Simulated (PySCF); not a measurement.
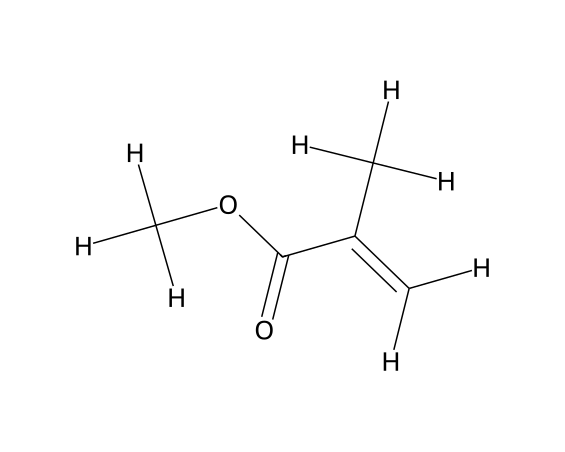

Figure made from data computed with PySCF.

2D structure.

### Give its SMILES.

C=C(C)C(=O)OC

### What is the molecular formula?

C5H8O2.

The PBE0-D3(BJ)/def2-SVP geometry optimisation behind this (15 atoms in its input) needed 74 s on one thread (processor not recorded).
